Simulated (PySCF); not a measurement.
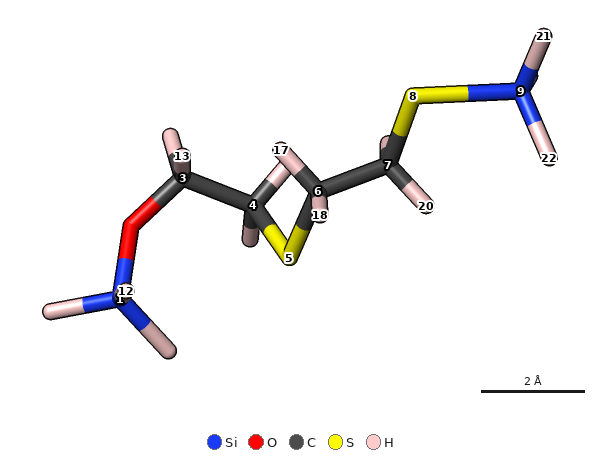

**Figure 1.** The structure (stick view, seen at a tilt; atoms are numbered from 1 in the order of the input).

C4H14OS2Si2: NMR shielding calculation

C4H14OS2Si2, computed with GIAO PBE0/6-31G* NMR shielding, non-relativistic, gas phase (PySCF 2.14.0).

The geometry comes from this level: GFN2-xTB. Figures and captions count atoms from 1; the log counts them from 0 in places.

### The program's output
```
coarse grid: 20608 points
cycle   1  E = -1610.6056482279  dE =  7.854e-01  |g| = 6.544e-01  |ddm| = 4.324e+00
cycle   2  E = -1610.4968692332  dE =  1.088e-01  |g| = 1.003e+00  |ddm| = 1.601e+00
cycle   3  E = -1610.6955818546  dE = -1.987e-01  |g| = 8.020e-02  |ddm| = 1.024e+00
cycle   4  E = -1610.6969143205  dE = -1.332e-03  |g| = 3.028e-02  |ddm| = 1.372e-01
cycle   5  E = -1610.6971916398  dE = -2.773e-04  |g| = 7.096e-03  |ddm| = 5.065e-02
cycle   6  E = -1610.6972057566  dE = -1.412e-05  |g| = 2.058e-03  |ddm| = 1.243e-02
cycle   7  E = -1610.6972069377  dE = -1.181e-06  |g| = 4.426e-04  |ddm| = 3.149e-03
final grid: 178592 points
cycle   8  E = -1610.5837266148  dE = -2.241e-05  |g| = 1.109e-02  |ddm| = 2.953e-02
cycle   9  E = -1610.5837016841  dE =  2.493e-05  |g| = 1.517e-02  |ddm| = 2.382e-02
cycle  10  E = -1610.5837567206  dE = -5.504e-05  |g| = 1.091e-03  |ddm| = 1.447e-02
cycle  11  E = -1610.5837570124  dE = -2.918e-07  |g| = 2.370e-04  |ddm| = 1.498e-03
cycle  12  E = -1610.5837570248  dE = -1.233e-08  |g| = 6.634e-05  |ddm| = 3.176e-04
cycle  13  E = -1610.5837570258  dE = -1.020e-09  |g| = 2.213e-05  |ddm| = 9.804e-05
cycle  14  E = -1610.5837570259  dE = -1.319e-10  |g| = 5.379e-06  |ddm| = 3.044e-05
```

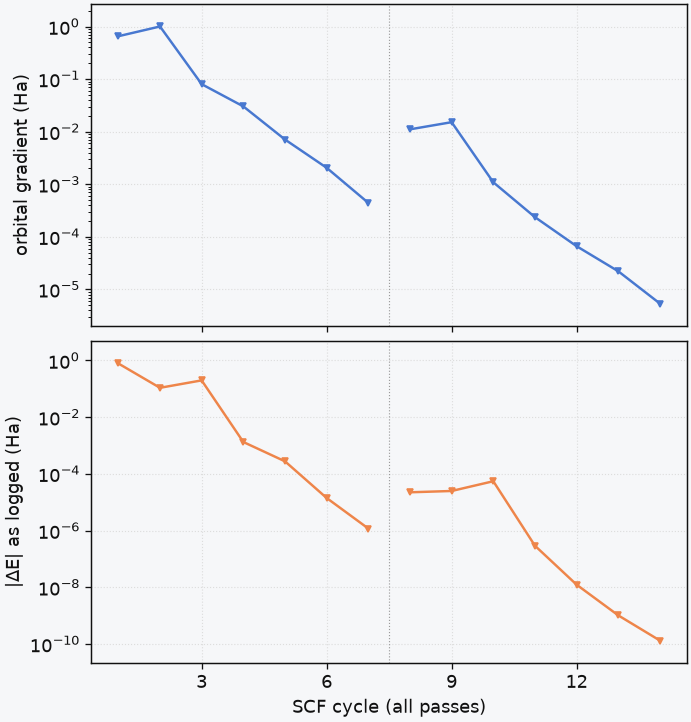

**Figure 2.** Convergence of the self-consistent field: orbital gradient and size of the energy change against the SCF cycle. The dotted line marks the change from a coarse to the final integration grid. The first 7 cycles use a coarse grid, the final grid takes over at cycle 8, and the field converges after 14 cycles in all.

```
converged SCF energy = -1610.5837570259

GIAO shielding tensors (ppm)
atom      isotropic    diamagn.    paramagn.     s11        s22        s33       span
  0 Si     426.894     879.735    -452.842    390.272    403.399    487.010     96.738
  1 O      323.984     381.983     -58.000    256.621    347.554    367.776    111.155
  2 C      134.447     248.738    -114.290    116.766    123.378    163.198     46.431
  3 C      160.187     253.261     -93.074    151.613    155.959    172.988     21.375
  4 S      545.488    1059.390    -513.902    446.300    489.221    700.943    254.644
  5 C      161.683     252.530     -90.847    141.532    154.832    188.684     47.152
  6 C      165.230     252.114     -86.884    138.851    164.864    191.974     53.123
  7 S      726.299    1058.392    -332.094    599.670    627.072    952.153    352.483
  8 Si     440.170     882.395    -442.225    402.281    433.375    484.853     82.573
  9 H       27.285      28.055      -0.771     23.005     25.299     33.550     10.546
 10 H       27.017      30.349      -3.332     22.876     26.739     31.436      8.561
 11 H       27.007      30.141      -3.134     23.539     26.018     31.464      7.925
 12 H       28.513      32.311      -3.798     23.127     29.691     32.721      9.594
 13 H       28.141      30.406      -2.265     22.461     28.768     33.193     10.732
 14 H       29.856      33.016      -3.159     25.188     28.159     36.222     11.034
 15 H       29.947      33.897      -3.951     23.285     31.311     35.243     11.958
 16 H       29.923      34.010      -4.086     23.034     33.092     33.644     10.610
 17 H       29.589      32.947      -3.357     22.774     31.025     34.969     12.194
 18 H       29.633      34.426      -4.793     22.680     31.022     35.196     12.516
 19 H       29.974      34.661      -4.687     23.009     32.648     34.265     11.257
 20 H       27.842      28.340      -0.498     24.198     25.271     34.057      9.859
 21 H       27.752      29.691      -1.939     23.812     26.172     33.274      9.462
 22 H       27.762      29.794      -2.032     23.834     26.199     33.253      9.419
```

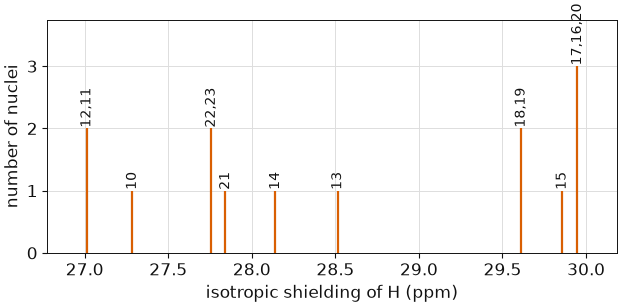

**Figure 3.** Isotropic shieldings of the hydrogen nuclei in this fixed geometry, labelled by atom number; shielding grows to the right, so chemical shift grows to the left. The least shielded is H12 (27.0 ppm), the most shielded H20 (30.0 ppm).

This output came from the following input.

### Input file
```
{"job": {"xc": "PBE0", "basis": "6-31G*", "kind": "nmr", "pop": false}, "charge": 0, "multiplicity": 1}
Si     3.959633    -1.238199    -0.038058
O      3.563605     0.175112     0.660704
C      2.355922     0.852109     0.712235
C      1.239024     0.054367     1.374136
S      0.547095    -1.239340     0.294932
C     -0.534776    -0.238332    -0.780930
C     -1.882779     0.000086    -0.137492
S     -2.895788     1.069889    -1.231032
Si    -4.838475     0.739226    -0.386278
H      5.402225    -1.132033     0.120674
H      3.399784    -2.389110     0.671186
H      3.524552    -1.278829    -1.435725
H      2.052945     1.147270    -0.302187
H      2.526602     1.766263     1.295891
H      1.630035    -0.468335     2.245558
H      0.425374     0.711512     1.677477
H     -0.033265     0.703037    -1.002521
H     -0.649536    -0.803852    -1.704422
H     -1.779987     0.511508     0.820342
H     -2.404488    -0.944291     0.012599
H     -5.700074     1.575593    -1.197789
H     -5.120043    -0.687773    -0.494704
H     -4.792337     1.141105     1.015891
```

The first line tells a small driver script what to run in PySCF; the rest is the geometry in Å.

Launch command:
```bash
OMP_NUM_THREADS=1 python <driver script> task.json out
```

### Key numbers

- outcome: converged
- total energy: −1610.583757 hartree
- HOMO: −6.59 eV
- LUMO: 0.09 eV
- dipole moment: 2.32 D
- isotropic shielding, Si: 426.9 to 440.2 ppm
- isotropic shielding, O: 324.0 ppm
- isotropic shielding, C: 134.4 to 165.2 ppm
- isotropic shielding, S: 545.5 to 726.3 ppm
- isotropic shielding, H: 27.0 to 30.0 ppm
- hardware: 1 CPU thread, shared host
- wall time: 32 s
- peak memory: 0.94 GiB

Hardware: one thread of Arm Neoverse V1. The machine was shared with other jobs.
